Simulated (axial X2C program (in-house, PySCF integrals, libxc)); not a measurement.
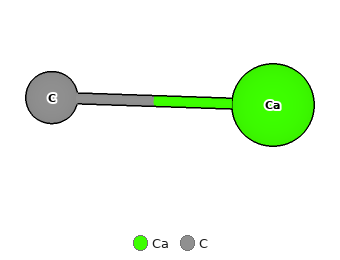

Fig. 1: The molecule at the reference distance of 2.378 Å.

**CaC⁻: relativistic diatomic calculation**

CaC⁻, single determinant with M_S = 3/2 and |Λ| = 0. Computed at this level: PBE0, spin-free X2C-1e, Ca dyall-acv3z, C dyall-av3z (cores contracted) (axial X2C program (in-house, PySCF integrals, libxc)).

## The input
```
{"zs": [20, 6], "q": -1, "bas": ["dyall-acv3z", "dyall-av3z"], "levels": ["PBE0", "HF", "PBE"], "cc": true, "r0": 2.14, "thr": -2.0, "nmax": 90, "npts": 10, "nst": 2, "ntry": 6}
```

The line is the task of a batch: nuclear charges, charge, bases, the levels to run, a first guess of the distance and further settings. This report covers PBE0 without spin-orbit coupling. The log is that of the reference distance 2.378 Å, started from orbitals converged before.

Launched within a batch (the task file carries these settings):
```bash
python <driver script> task.json out
```

## Output
```
spin-free X2C-1e  PBE0
basis functions 179  fitting functions 684  grid points 5081
iter        total energy     max residual
   1       -718.236208847     5.04e-05
   2       -718.236208925     3.14e-05
   3       -718.236208955     1.27e-05
   4       -718.236208961     8.47e-06
converged
one-electron -1039.81726001  Coulomb 336.43070797  exact exchange -10.18228445  xc functional -31.37101642  nuclear repulsion 26.70364395
```

## The points of the curve

| R (Å) | E (hartree) | dipole (D; origin at the first atom, positive when the second is positive) | highest filled (eV) | lowest empty (eV) |
| --- | --- | --- | --- | --- |
| 2.235 | −718.234009 | 0.03 | 0.25 | 1.58 |
| 2.307 | −718.235771 | −0.41 | 0.22 | 1.59 |
| 2.378 | −718.236209 | −0.86 | 0.19 | 1.59 |
| 2.461 | −718.235473 | −1.39 | 0.15 | 1.60 |
| 2.545 | −718.233770 | −1.93 | 0.11 | 1.61 |

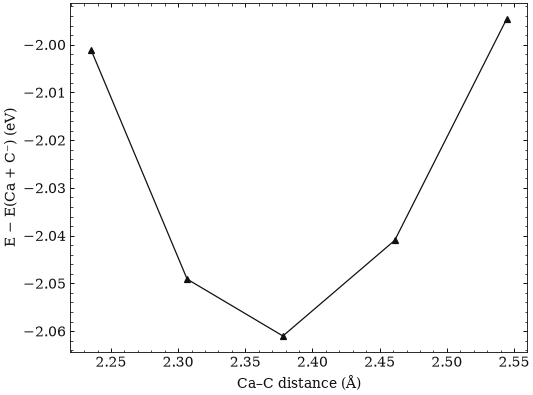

Fig. 2: Energy at 5 bond lengths, for one set of occupations held fixed; the line joins the points. A polynomial of degree 3 through 5 points gives rₑ = 2.370 Å, ωₑ = 401.9 cm⁻¹ and Bₑ = 0.3252 cm⁻¹. The minimum lies 2.06 eV below Ca + C⁻, each computed as one determinant at the same level.

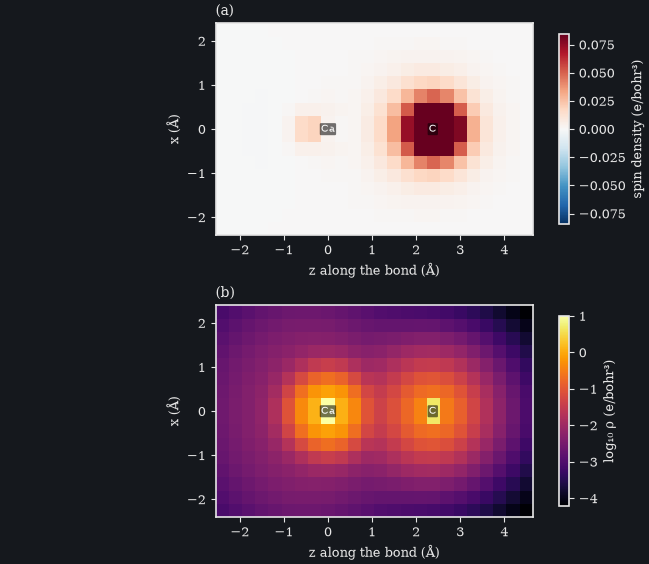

Fig. 3: (a) spin density; (b) electron density on a logarithmic scale, in a plane that holds the axis, at 2.38 Å, on points 0.3 Å apart (one half computed, the other mirrored); the structure near the nuclei is finer than these points.

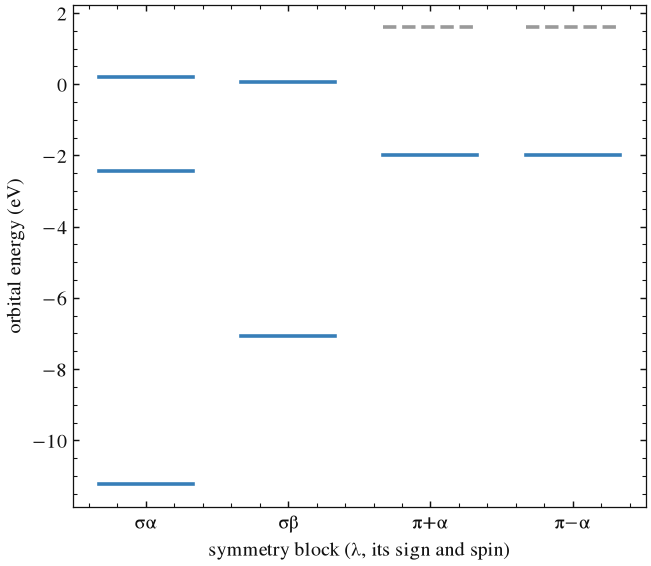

Fig. 4: Orbital energies near the frontier at 2.38 Å, filled (solid) and empty (dashed); a label such as π−α means λ = −1 and α spin. The highest filled orbital (σα; 67 % Ca s, 13 % Ca p) lies at 0.19 eV, the lowest empty one (π−α; 99 % Ca p) at 1.59 eV. A filled level above zero is held only by the finite basis .

## Summary

- outcome: converged; a filled level lies above zero
- bond length rₑ: 2.370 Å
- ωₑ: 401.9 cm⁻¹
- energy at the minimum: −718.23621 hartree
- depth below the fragments: 2.06 eV
- largest ⟨S²⟩ along the curve: 3.77
- hardware: 1 thread of Intel Xeon (Granite Rapids), 128 GiB of memory available, shared host
- wall time: 5.7 s
- peak memory: 0.96 GiB

## Notes

The highest filled level (PBE0, up to 0.25 eV) lies above zero. That is common for anions, where the functional's self-interaction leaves the outer electrons unbound; only the finite basis holds them, so such levels depend on it. Caveats: 5 of the 10 points asked for were kept.
